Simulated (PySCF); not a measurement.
## CH₃ClSi: single-point calculation

CH₃ClSi, SMILES C[Si]Cl, computed with RPA (r2SCAN)/6-31G*, RKS (PySCF 2.14.0).

The geometry comes from this level: PBE0-D4/def2-TZVP.

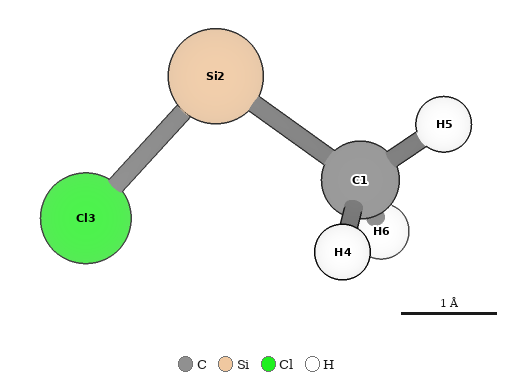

Fig. 1: The structure (ball-and-stick view, seen at a tilt; atoms are numbered from 1 in the order of the input). Bond lengths as drawn: Cl–Si 2.09 Å, C–H 1.09 to 1.10 Å and C–Si 1.89 Å.

Input (run.py)
```python
from pyscf import gto, dft
from pyscf.gw.rpa import RPA

mol = gto.M(
    atom='''
C     -0.795386     0.710915    -0.334670
Si     0.431236    -1.213393     2.405810
Cl     3.510544    -2.898651     0.582981
H      0.668585     2.014070    -1.004200
H     -2.473085     1.795051     0.189162
H     -1.262526    -0.529123    -1.926387
''',
    charge=0,
    max_memory=1860,
    unit='bohr',
    basis='6-31g*',
    verbose=3,
)

calc0 = dft.RKS(mol)
calc0.xc = 'r2scan'
calc0.grids.level = 8
calc0.conv_tol = 1e-10
calc0.kernel()
if not calc0.converged:
    calc0 = calc0.newton().run(calc0.mo_coeff, calc0.mo_occ)

rpa = RPA(calc0, frozen=11)
rpa.kernel()
e_exx = calc0.to_hf().energy_tot(calc0.make_rdm1())
etot = e_exx + rpa.e_corr
print(f'total energy: {etot:.8f} hartree')
```

Hardware: 1 thread of Arm Neoverse V2, 24 GiB of memory available, shared host.

Launch command:
```bash
OMP_NUM_THREADS=1 python run.py
```

What the program printed
```
converged SCF energy = -789.483647910851
E(RPA) = -788.545986056031  E_corr = -0.536662333972388  E_hf = -788.009323722059
total energy: -788.54032938 hartree
```

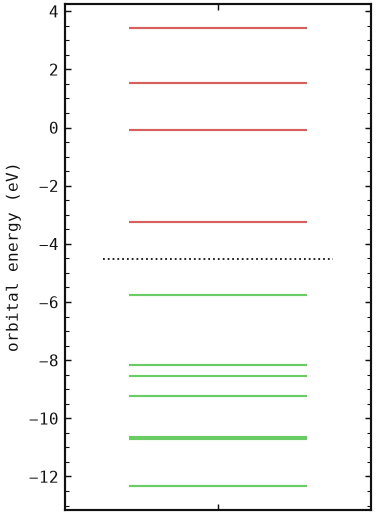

Fig. 2: Orbital energies near the frontier (SCF reference); the dotted line parts filled from empty levels, and levels within 0.02 eV of each other stand side by side. Highest filled −5.77 eV, lowest empty −3.26 eV, 2.51 eV apart.

Results in brief

| quantity | value |
| --- | --- |
| outcome | converged |
| total energy | −788.540329 hartree |
| SCF energy | −789.483648 hartree |
| correlation energy | −0.536662 hartree |
| basis functions | 56 |
| HOMO of the SCF reference | −5.77 eV |
| LUMO of the SCF reference | −3.26 eV |
| wall time | 32 s |
| peak memory | 0.33 GiB |
